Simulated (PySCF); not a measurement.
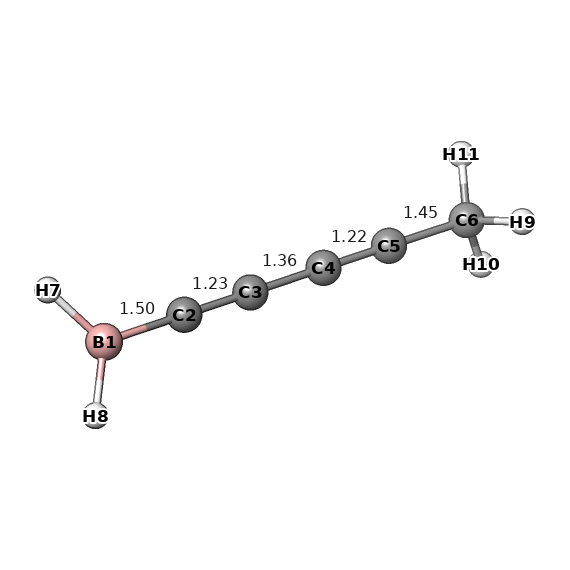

Bond lengths are marked in Å; every bond is drawn as one stick. The computed structure is the end point of a PBE0-D3(BJ)/def2-SVP optimisation. No frequency run is at hand to confirm it as a minimum.

Q: Which of the marked bonds are single, double, triple or aromatic?

A: B1–C2 single; C2–C3 triple; C3–C4 single; C4–C5 triple; C5–C6 single.

Q: Write the SMILES.

A: BC#CC#CC

Timing: the PBE0-D3(BJ)/def2-SVP geometry optimisation behind this (11 atoms in its input) took 31 s on one thread of Arm Neoverse V1, with a peak memory of 0.43 GiB. The host was shared with other jobs, which can slow a run.
